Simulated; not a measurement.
## Run report: GaHCl₂, molecular dynamics (part 1 of 3)

- system: GaHCl₂
- method: RKS BHLYP-D4/def2-SVP

It belongs to a series of runs on one base structure; here: dynamics from the start. Figures and captions count atoms from 1; the log counts them from 0 in places.

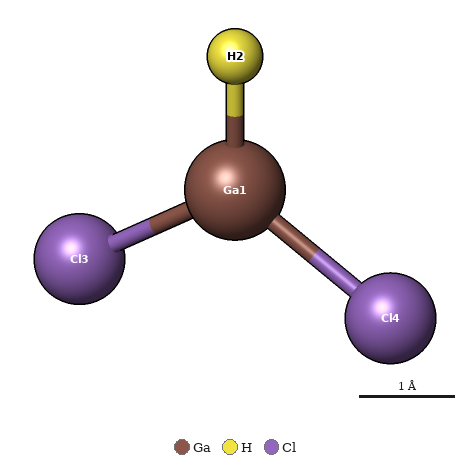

*The input geometry (ball-and-stick view, seen at a tilt; atoms are numbered from 1 in the order of the input). Sticks mark near contacts.*

The input:
```yaml
crystal:
  periodic: [false, false, false]
  atoms:
    - { symbol: Ga, position_ang: [0.0, 0.0, 0.018552] }
    - { symbol: H, position_ang: [0.0, 0.0, 1.558896] }
    - { symbol: Cl, position_ang: [1.80363, 0.0, -1.123724] }
    - { symbol: Cl, position_ang: [-1.80363, 0.0, -1.123724] }
basis:
  gaussian: { orbitals: def2-SVP }
hamiltonian:
  xc: { name: BHLYP }
  dispersion: d4
md:
  timestep: 0.5
  n_steps: 100
  ensemble: nve
  temperature: 2000.0
  initial_velocities: maxwell_boltzmann
  seed: 803332
```

Launched with:
```bash
dft run input.yaml --threads 1 --pin off --max-ram 2048MiB --backend cpu --events-out ev --progress --plain --runs-dir out
```

The program's output:
```
Engine: dft, aarch64-unknown-linux-gnu
Functional definition: BHLYP
  parameter a = 0.5
  exchange = (1 - a)*b88_x + a*exact_x
  correlation = lyp_c
730 factors; integrals over basis functions are off by at most 3.2e-4 eV
mean field evaluation 1: about -77426.3051 eV, gradient 2.1e1 eV
mean field evaluation 2: about -77426.4283 eV, gradient 2.2e1 eV
mean field evaluation 4: about -77427.2861 eV, gradient 4.8e-1 eV
mean field evaluation 8: about -77427.2887 eV, gradient 3.4e-3 eV
mean field -77427.28871002 eV, -2845.4003779919 hartree, gradient 2.2e-5 eV, S^2 0.000000; 0 other end points of the search recorded, 0 dependent functions left out
the calculation of the forces begins
reference -77427.28885789 eV, -2845.4003834260 hartree; 33, 33 occupied and 40, 40 virtual orbitals, 730 factors
md step     0: t =     0.00 fs  T =  2000.0 K  F+E_penalty+E_count = -77427.44773482 eV  E_kin = 0.517040 eV  conserved = -77426.93069482 eV  (24 SCF iters)
these checks for a lower state are left out or cut short: starts, cluster_reference, orbital_swaps, neighbouring_geometries, increment
730 factors; integrals over basis functions are off by at most 3.3e-4 eV
mean field evaluation 16: about -77427.2849 eV, gradient 1.4e-3 eV
mean field -77427.28696135 eV, -2845.4003137294 hartree, gradient 2.1e-5 eV, S^2 0.000000; 0 other end points of the search recorded, 0 dependent functions left out
the calculation of the forces begins
reference -77427.28710936 eV, -2845.4003191689 hartree; 33, 33 occupied and 40, 40 virtual orbitals, 730 factors
md step     1: t =     0.50 fs  T =  1992.6 K  F+E_penalty+E_count = -77427.44583264 eV  E_kin = 0.515124 eV  conserved = -77426.93070866 eV  (26 SCF iters, 3 dispersion substeps)
[... from here on the SCF iterations and repeated set-up lines of each step are left out, up to the last step ...]
md step     2: t =     1.00 fs  T =  1970.4 K  F+E_penalty+E_count = -77427.44008474 eV  E_kin = 0.509386 eV  conserved = -77426.93069896 eV  (26 SCF iters, 3 dispersion substeps)
md step     3: t =     1.50 fs  T =  1934.3 K  F+E_penalty+E_count = -77427.43073296 eV  E_kin = 0.500064 eV  conserved = -77426.93066916 eV  (26 SCF iters, 3 dispersion substeps)
md step     4: t =     2.00 fs  T =  1886.5 K  F+E_penalty+E_count = -77427.41832733 eV  E_kin = 0.487702 eV  conserved = -77426.93062519 eV  (26 SCF iters, 3 dispersion substeps)
md step     5: t =     2.50 fs  T =  1829.9 K  F+E_penalty+E_count = -77427.40363413 eV  E_kin = 0.473060 eV  conserved = -77426.93057388 eV  (26 SCF iters, 3 dispersion substeps)
md step     6: t =     3.00 fs  T =  1767.8 K  F+E_penalty+E_count = -77427.38753002 eV  E_kin = 0.457009 eV  conserved = -77426.93052151 eV  (26 SCF iters, 3 dispersion substeps)
md step     7: t =     3.50 fs  T =  1703.6 K  F+E_penalty+E_count = -77427.37090185 eV  E_kin = 0.440427 eV  conserved = -77426.93047491 eV  (26 SCF iters, 3 dispersion substeps)
md step     8: t =     4.00 fs  T =  1640.6 K  F+E_penalty+E_count = -77427.35455316 eV  E_kin = 0.424118 eV  conserved = -77426.93043545 eV  (26 SCF iters, 3 dispersion substeps)
md step     9: t =     4.50 fs  T =  1581.1 K  F+E_penalty+E_count = -77427.33914353 eV  E_kin = 0.408736 eV  conserved = -77426.93040764 eV  (26 SCF iters, 3 dispersion substeps)
md step    10: t =     5.00 fs  T =  1526.9 K  F+E_penalty+E_count = -77427.32513328 eV  E_kin = 0.394740 eV  conserved = -77426.93039343 eV  (26 SCF iters, 3 dispersion substeps)
md step    11: t =     5.50 fs  T =  1479.0 K  F+E_penalty+E_count = -77427.31275445 eV  E_kin = 0.382361 eV  conserved = -77426.93039361 eV  (26 SCF iters, 3 dispersion substeps)
md step    12: t =     6.00 fs  T =  1437.4 K  F+E_penalty+E_count = -77427.30199772 eV  E_kin = 0.371590 eV  conserved = -77426.93040805 eV  (24 SCF iters, 3 dispersion substeps)
md step    13: t =     6.50 fs  T =  1401.0 K  F+E_penalty+E_count = -77427.29261561 eV  E_kin = 0.362180 eV  conserved = -77426.93043565 eV  (24 SCF iters, 3 dispersion substeps)
md step    14: t =     7.00 fs  T =  1368.0 K  F+E_penalty+E_count = -77427.28414104 eV  E_kin = 0.353668 eV  conserved = -77426.93047281 eV  (24 SCF iters, 3 dispersion substeps)
md step    15: t =     7.50 fs  T =  1336.1 K  F+E_penalty+E_count = -77427.27593145 eV  E_kin = 0.345413 eV  conserved = -77426.93051875 eV  (24 SCF iters, 3 dispersion substeps)
md step    16: t =     8.00 fs  T =  1302.2 K  F+E_penalty+E_count = -77427.26721998 eV  E_kin = 0.336653 eV  conserved = -77426.93056724 eV  (27 SCF iters, 3 dispersion substeps)
md step    17: t =     8.50 fs  T =  1263.3 K  F+E_penalty+E_count = -77427.25720180 eV  E_kin = 0.326590 eV  conserved = -77426.93061194 eV  (25 SCF iters, 3 dispersion substeps)
md step    18: t =     9.00 fs  T =  1216.5 K  F+E_penalty+E_count = -77427.24513537 eV  E_kin = 0.314489 eV  conserved = -77426.93064602 eV  (24 SCF iters, 3 dispersion substeps)
md step    19: t =     9.50 fs  T =  1159.7 K  F+E_penalty+E_count = -77427.23045722 eV  E_kin = 0.299796 eV  conserved = -77426.93066137 eV  (25 SCF iters, 3 dispersion substeps)
md step    20: t =    10.00 fs  T =  1091.8 K  F+E_penalty+E_count = -77427.21290072 eV  E_kin = 0.282248 eV  conserved = -77426.93065227 eV  (25 SCF iters, 3 dispersion substeps)
md step    21: t =    10.50 fs  T =  1013.4 K  F+E_penalty+E_count = -77427.19258959 eV  E_kin = 0.261974 eV  conserved = -77426.93061560 eV  (25 SCF iters, 3 dispersion substeps)
md step    22: t =    11.00 fs  T =   926.6 K  F+E_penalty+E_count = -77427.17008503 eV  E_kin = 0.239532 eV  conserved = -77426.93055302 eV  (25 SCF iters, 3 dispersion substeps)
md step    23: t =    11.50 fs  T =   835.1 K  F+E_penalty+E_count = -77427.14635813 eV  E_kin = 0.215887 eV  conserved = -77426.93047147 eV  (25 SCF iters, 3 dispersion substeps)
md step    24: t =    12.00 fs  T =   743.8 K  F+E_penalty+E_count = -77427.12267479 eV  E_kin = 0.192291 eV  conserved = -77426.93038350 eV  (25 SCF iters, 3 dispersion substeps)
md step    25: t =    12.50 fs  T =   658.0 K  F+E_penalty+E_count = -77427.10039887 eV  E_kin = 0.170094 eV  conserved = -77426.93030530 eV  (25 SCF iters, 3 dispersion substeps)
md step    26: t =    13.00 fs  T =   582.1 K  F+E_penalty+E_count = -77427.08074705 eV  E_kin = 0.150496 eV  conserved = -77426.93025127 eV  (22 SCF iters, 3 dispersion substeps)
md step    27: t =    13.50 fs  T =   519.6 K  F+E_penalty+E_count = -77427.06455996 eV  E_kin = 0.134328 eV  conserved = -77426.93023154 eV  (22 SCF iters, 3 dispersion substeps)
md step    28: t =    14.00 fs  T =   471.5 K  F+E_penalty+E_count = -77427.05214760 eV  E_kin = 0.121900 eV  conserved = -77426.93024808 eV  (22 SCF iters, 3 dispersion substeps)
md step    29: t =    14.50 fs  T =   437.0 K  F+E_penalty+E_count = -77427.04325774 eV  E_kin = 0.112964 eV  conserved = -77426.93029422 eV  (22 SCF iters, 3 dispersion substeps)
md step    30: t =    15.00 fs  T =   413.2 K  F+E_penalty+E_count = -77427.03717425 eV  E_kin = 0.106817 eV  conserved = -77426.93035711 eV  (23 SCF iters, 3 dispersion substeps)
md step    31: t =    15.50 fs  T =   396.5 K  F+E_penalty+E_count = -77427.03291184 eV  E_kin = 0.102490 eV  conserved = -77426.93042159 eV  (23 SCF iters, 3 dispersion substeps)
md step    32: t =    16.00 fs  T =   382.8 K  F+E_penalty+E_count = -77427.02944841 eV  E_kin = 0.098974 eV  conserved = -77426.93047419 eV  (26 SCF iters, 3 dispersion substeps)
md step    33: t =    16.50 fs  T =   369.1 K  F+E_penalty+E_count = -77427.02593341 eV  E_kin = 0.095428 eV  conserved = -77426.93050579 eV  (25 SCF iters, 3 dispersion substeps)
md step    34: t =    17.00 fs  T =   353.2 K  F+E_penalty+E_count = -77427.02183038 eV  E_kin = 0.091316 eV  conserved = -77426.93051404 eV  (25 SCF iters, 3 dispersion substeps)
md step    35: t =    17.50 fs  T =   334.5 K  F+E_penalty+E_count = -77427.01697129 eV  E_kin = 0.086471 eV  conserved = -77426.93049998 eV  (25 SCF iters, 3 dispersion substeps)
md step    36: t =    18.00 fs  T =   313.6 K  F+E_penalty+E_count = -77427.01153988 eV  E_kin = 0.081071 eV  conserved = -77426.93046876 eV  (26 SCF iters, 3 dispersion substeps)
md step    37: t =    18.50 fs  T =   292.3 K  F+E_penalty+E_count = -77427.00599749 eV  E_kin = 0.075571 eV  conserved = -77426.93042685 eV  (23 SCF iters, 3 dispersion substeps)
md step    38: t =    19.00 fs  T =   273.1 K  F+E_penalty+E_count = -77427.00098239 eV  E_kin = 0.070601 eV  conserved = -77426.93038109 eV  (23 SCF iters, 3 dispersion substeps)
md step    39: t =    19.50 fs  T =   258.6 K  F+E_penalty+E_count = -77426.99720287 eV  E_kin = 0.066865 eV  conserved = -77426.93033757 eV  (22 SCF iters, 3 dispersion substeps)
md step    40: t =    20.00 fs  T =   251.6 K  F+E_penalty+E_count = -77426.99534000 eV  E_kin = 0.065039 eV  conserved = -77426.93030115 eV  (22 SCF iters, 3 dispersion substeps)
md step    41: t =    20.50 fs  T =   254.1 K  F+E_penalty+E_count = -77426.99596847 eV  E_kin = 0.065693 eV  conserved = -77426.93027540 eV  (19 SCF iters, 3 dispersion substeps)
md step    42: t =    21.00 fs  T =   267.8 K  F+E_penalty+E_count = -77426.99949791 eV  E_kin = 0.069235 eV  conserved = -77426.93026247 eV  (19 SCF iters, 3 dispersion substeps)
md step    43: t =    21.50 fs  T =   293.5 K  F+E_penalty+E_count = -77427.00613499 eV  E_kin = 0.075872 eV  conserved = -77426.93026347 eV  (19 SCF iters, 3 dispersion substeps)
md step    44: t =    22.00 fs  T =   331.1 K  F+E_penalty+E_count = -77427.01586428 eV  E_kin = 0.085586 eV  conserved = -77426.93027841 eV  (22 SCF iters, 3 dispersion substeps)
md step    45: t =    22.50 fs  T =   379.6 K  F+E_penalty+E_count = -77427.02844721 eV  E_kin = 0.098141 eV  conserved = -77426.93030625 eV  (22 SCF iters, 3 dispersion substeps)
md step    46: t =    23.00 fs  T =   437.5 K  F+E_penalty+E_count = -77427.04343865 eV  E_kin = 0.113094 eV  conserved = -77426.93034490 eV  (22 SCF iters, 3 dispersion substeps)
md step    47: t =    23.50 fs  T =   502.2 K  F+E_penalty+E_count = -77427.06022170 eV  E_kin = 0.129831 eV  conserved = -77426.93039104 eV  (23 SCF iters, 3 dispersion substeps)
md step    48: t =    24.00 fs  T =   571.0 K  F+E_penalty+E_count = -77427.07806187 eV  E_kin = 0.147622 eV  conserved = -77426.93044011 eV  (25 SCF iters, 3 dispersion substeps)
md step    49: t =    24.50 fs  T =   640.9 K  F+E_penalty+E_count = -77427.09618054 eV  E_kin = 0.165694 eV  conserved = -77426.93048642 eV  (25 SCF iters, 3 dispersion substeps)
md step    50: t =    25.00 fs  T =   709.1 K  F+E_penalty+E_count = -77427.11384506 eV  E_kin = 0.183322 eV  conserved = -77426.93052350 eV  (25 SCF iters, 3 dispersion substeps)
md step    51: t =    25.50 fs  T =   773.3 K  F+E_penalty+E_count = -77427.13046885 eV  E_kin = 0.199923 eV  conserved = -77426.93054542 eV  (25 SCF iters, 3 dispersion substeps)
md step    52: t =    26.00 fs  T =   832.3 K  F+E_penalty+E_count = -77427.14570568 eV  E_kin = 0.215159 eV  conserved = -77426.93054717 eV  (25 SCF iters, 3 dispersion substeps)
md step    53: t =    26.50 fs  T =   885.8 K  F+E_penalty+E_count = -77427.15952194 eV  E_kin = 0.228995 eV  conserved = -77426.93052729 eV  (25 SCF iters, 3 dispersion substeps)
md step    54: t =    27.00 fs  T =   935.1 K  F+E_penalty+E_count = -77427.17221963 eV  E_kin = 0.241732 eV  conserved = -77426.93048810 eV  (27 SCF iters, 3 dispersion substeps)
md step    55: t =    27.50 fs  T =   982.3 K  F+E_penalty+E_count = -77427.18439409 eV  E_kin = 0.253957 eV  conserved = -77426.93043698 eV  (26 SCF iters, 3 dispersion substeps)
md step    56: t =    28.00 fs  T =  1030.6 K  F+E_penalty+E_count = -77427.19681670 eV  E_kin = 0.266431 eV  conserved = -77426.93038561 eV  (26 SCF iters, 3 dispersion substeps)
md step    57: t =    28.50 fs  T =  1082.7 K  F+E_penalty+E_count = -77427.21025649 eV  E_kin = 0.279909 eV  conserved = -77426.93034758 eV  (26 SCF iters, 3 dispersion substeps)
md step    58: t =    29.00 fs  T =  1140.9 K  F+E_penalty+E_count = -77427.22527759 eV  E_kin = 0.294943 eV  conserved = -77426.93033450 eV  (24 SCF iters, 3 dispersion substeps)
md step    59: t =    29.50 fs  T =  1205.8 K  F+E_penalty+E_count = -77427.24206699 eV  E_kin = 0.311714 eV  conserved = -77426.93035257 eV  (26 SCF iters, 3 dispersion substeps)
md step    60: t =    30.00 fs  T =  1276.3 K  F+E_penalty+E_count = -77427.26034424 eV  E_kin = 0.329944 eV  conserved = -77426.93040044 eV  (26 SCF iters, 3 dispersion substeps)
md step    61: t =    30.50 fs  T =  1349.7 K  F+E_penalty+E_count = -77427.27938417 eV  E_kin = 0.348914 eV  conserved = -77426.93046970 eV  (26 SCF iters, 3 dispersion substeps)
md step    62: t =    31.00 fs  T =  1421.9 K  F+E_penalty+E_count = -77427.29814699 eV  E_kin = 0.367600 eV  conserved = -77426.93054714 eV  (26 SCF iters, 3 dispersion substeps)
md step    63: t =    31.50 fs  T =  1488.7 K  F+E_penalty+E_count = -77427.31547827 eV  E_kin = 0.384860 eV  conserved = -77426.93061833 eV  (26 SCF iters, 3 dispersion substeps)
md step    64: t =    32.00 fs  T =  1545.9 K  F+E_penalty+E_count = -77427.33032375 eV  E_kin = 0.399652 eV  conserved = -77426.93067193 eV  (26 SCF iters, 3 dispersion substeps)
md step    65: t =    32.50 fs  T =  1590.6 K  F+E_penalty+E_count = -77427.34190527 eV  E_kin = 0.411204 eV  conserved = -77426.93070174 eV  (26 SCF iters, 3 dispersion substeps)
md step    66: t =    33.00 fs  T =  1621.2 K  F+E_penalty+E_count = -77427.34982420 eV  E_kin = 0.419119 eV  conserved = -77426.93070544 eV  (26 SCF iters, 3 dispersion substeps)
md step    67: t =    33.50 fs  T =  1637.8 K  F+E_penalty+E_count = -77427.35408894 eV  E_kin = 0.423403 eV  conserved = -77426.93068622 eV  (26 SCF iters, 3 dispersion substeps)
md step    68: t =    34.00 fs  T =  1641.7 K  F+E_penalty+E_count = -77427.35506935 eV  E_kin = 0.424420 eV  conserved = -77426.93064946 eV  (26 SCF iters, 3 dispersion substeps)
md step    69: t =    34.50 fs  T =  1635.5 K  F+E_penalty+E_count = -77427.35340909 eV  E_kin = 0.422807 eV  conserved = -77426.93060217 eV  (26 SCF iters, 3 dispersion substeps)
md step    70: t =    35.00 fs  T =  1622.2 K  F+E_penalty+E_count = -77427.34991632 eV  E_kin = 0.419365 eV  conserved = -77426.93055116 eV  (26 SCF iters, 3 dispersion substeps)
md step    71: t =    35.50 fs  T =  1605.1 K  F+E_penalty+E_count = -77427.34545613 eV  E_kin = 0.414952 eV  conserved = -77426.93050399 eV  (26 SCF iters, 3 dispersion substeps)
md step    72: t =    36.00 fs  T =  1587.4 K  F+E_penalty+E_count = -77427.34084800 eV  E_kin = 0.410385 eV  conserved = -77426.93046257 eV  (26 SCF iters, 3 dispersion substeps)
md step    73: t =    36.50 fs  T =  1571.9 K  F+E_penalty+E_count = -77427.33679588 eV  E_kin = 0.406364 eV  conserved = -77426.93043138 eV  (26 SCF iters, 3 dispersion substeps)
md step    74: t =    37.00 fs  T =  1560.5 K  F+E_penalty+E_count = -77427.33382583 eV  E_kin = 0.403413 eV  conserved = -77426.93041293 eV  (26 SCF iters, 3 dispersion substeps)
md step    75: t =    37.50 fs  T =  1554.4 K  F+E_penalty+E_count = -77427.33224886 eV  E_kin = 0.401840 eV  conserved = -77426.93040841 eV  (25 SCF iters, 3 dispersion substeps)
md step    76: t =    38.00 fs  T =  1553.9 K  F+E_penalty+E_count = -77427.33214084 eV  E_kin = 0.401723 eV  conserved = -77426.93041795 eV  (26 SCF iters, 3 dispersion substeps)
md step    77: t =    38.50 fs  T =  1558.5 K  F+E_penalty+E_count = -77427.33333840 eV  E_kin = 0.402898 eV  conserved = -77426.93044079 eV  (23 SCF iters, 3 dispersion substeps)
md step    78: t =    39.00 fs  T =  1566.5 K  F+E_penalty+E_count = -77427.33545078 eV  E_kin = 0.404975 eV  conserved = -77426.93047584 eV  (26 SCF iters, 3 dispersion substeps)
md step    79: t =    39.50 fs  T =  1575.8 K  F+E_penalty+E_count = -77427.33788448 eV  E_kin = 0.407366 eV  conserved = -77426.93051876 eV  (26 SCF iters, 3 dispersion substeps)
md step    80: t =    40.00 fs  T =  1583.3 K  F+E_penalty+E_count = -77427.33989534 eV  E_kin = 0.409327 eV  conserved = -77426.93056811 eV  (26 SCF iters, 3 dispersion substeps)
md step    81: t =    40.50 fs  T =  1586.1 K  F+E_penalty+E_count = -77427.34064630 eV  E_kin = 0.410029 eV  conserved = -77426.93061738 eV  (26 SCF iters, 3 dispersion substeps)
md step    82: t =    41.00 fs  T =  1580.7 K  F+E_penalty+E_count = -77427.33929766 eV  E_kin = 0.408637 eV  conserved = -77426.93066026 eV  (26 SCF iters, 3 dispersion substeps)
md step    83: t =    41.50 fs  T =  1564.4 K  F+E_penalty+E_count = -77427.33510751 eV  E_kin = 0.404418 eV  conserved = -77426.93068979 eV  (26 SCF iters, 3 dispersion substeps)
md step    84: t =    42.00 fs  T =  1535.1 K  F+E_penalty+E_count = -77427.32754133 eV  E_kin = 0.396841 eV  conserved = -77426.93069988 eV  (26 SCF iters, 3 dispersion substeps)
md step    85: t =    42.50 fs  T =  1491.9 K  F+E_penalty+E_count = -77427.31637183 eV  E_kin = 0.385686 eV  conserved = -77426.93068563 eV  (26 SCF iters, 3 dispersion substeps)
md step    86: t =    43.00 fs  T =  1435.5 K  F+E_penalty+E_count = -77427.30175128 eV  E_kin = 0.371105 eV  conserved = -77426.93064589 eV  (27 SCF iters, 3 dispersion substeps)
md step    87: t =    43.50 fs  T =  1368.0 K  F+E_penalty+E_count = -77427.28422935 eV  E_kin = 0.353645 eV  conserved = -77426.93058471 eV  (27 SCF iters, 3 dispersion substeps)
md step    88: t =    44.00 fs  T =  1292.7 K  F+E_penalty+E_count = -77427.26469582 eV  E_kin = 0.334185 eV  conserved = -77426.93051036 eV  (27 SCF iters, 3 dispersion substeps)
md step    89: t =    44.50 fs  T =  1213.9 K  F+E_penalty+E_count = -77427.24424841 eV  E_kin = 0.313812 eV  conserved = -77426.93043594 eV  (27 SCF iters, 3 dispersion substeps)
md step    90: t =    45.00 fs  T =  1135.8 K  F+E_penalty+E_count = -77427.22399838 eV  E_kin = 0.293624 eV  conserved = -77426.93037486 eV  (27 SCF iters, 3 dispersion substeps)
md step    91: t =    45.50 fs  T =  1061.9 K  F+E_penalty+E_count = -77427.20486203 eV  E_kin = 0.274523 eV  conserved = -77426.93033890 eV  (26 SCF iters, 3 dispersion substeps)
md step    92: t =    46.00 fs  T =   994.3 K  F+E_penalty+E_count = -77427.18738592 eV  E_kin = 0.257052 eV  conserved = -77426.93033349 eV  (27 SCF iters, 3 dispersion substeps)
md step    93: t =    46.50 fs  T =   933.4 K  F+E_penalty+E_count = -77427.17166050 eV  E_kin = 0.241304 eV  conserved = -77426.93035693 eV  (27 SCF iters, 3 dispersion substeps)
md step    94: t =    47.00 fs  T =   877.9 K  F+E_penalty+E_count = -77427.15734361 eV  E_kin = 0.226943 eV  conserved = -77426.93040071 eV  (27 SCF iters, 3 dispersion substeps)
md step    95: t =    47.50 fs  T =   825.2 K  F+E_penalty+E_count = -77427.14378589 eV  E_kin = 0.213334 eV  conserved = -77426.93045231 eV  (24 SCF iters, 3 dispersion substeps)
md step    96: t =    48.00 fs  T =   772.5 K  F+E_penalty+E_count = -77427.13021703 eV  E_kin = 0.199718 eV  conserved = -77426.93049885 eV  (27 SCF iters, 3 dispersion substeps)
md step    97: t =    48.50 fs  T =   717.2 K  F+E_penalty+E_count = -77427.11593937 eV  E_kin = 0.185409 eV  conserved = -77426.93053021 eV  (27 SCF iters, 3 dispersion substeps)
md step    98: t =    49.00 fs  T =   657.4 K  F+E_penalty+E_count = -77427.10048169 eV  E_kin = 0.169940 eV  conserved = -77426.93054126 eV  (27 SCF iters, 3 dispersion substeps)
md step    99: t =    49.50 fs  T =   592.4 K  F+E_penalty+E_count = -77427.08368421 eV  E_kin = 0.153153 eV  conserved = -77426.93053118 eV  (27 SCF iters, 3 dispersion substeps)
these checks for a lower state are left out or cut short: starts, cluster_reference, orbital_swaps, neighbouring_geometries, increment
730 factors; integrals over basis functions are off by at most 3.5e-4 eV
mean field -77426.91110143 eV, -2845.3865011323 hartree, gradient 6.9e-6 eV, S^2 0.000000; 0 other end points of the search recorded, 0 dependent functions left out
the calculation of the forces begins
reference -77426.91124850 eV, -2845.3865065371 hartree; 33, 33 occupied and 40, 40 virtual orbitals, 730 factors
730 factors; integrals over basis functions are off by at most 3.5e-4 eV
mean field evaluation 736: about -77426.9111 eV, gradient 1.3e-5 eV
mean field -77426.91110143 eV, -2845.3865011323 hartree, gradient 6.9e-6 eV, S^2 0.000000; 1 other end points of the search recorded, 0 dependent functions left out
the calculation of the forces begins
reference -77426.91124850 eV, -2845.3865065371 hartree; 33, 33 occupied and 40, 40 virtual orbitals, 730 factors
md step   100: t =    50.00 fs  T =   523.0 K  F+E_penalty+E_count = -77427.06571337 eV  E_kin = 0.135210 eV  conserved = -77426.93050318 eV  (24 SCF iters, 3 dispersion substeps)
```

Time and hardware: the BHLYP-D4/def2-SVP dynamics run behind this (4 atoms in its input) took 3.7 min (wall time) on one thread of Arm Neoverse V2, with a peak memory of 0.14 GiB. The host was shared, and the program was a development build.
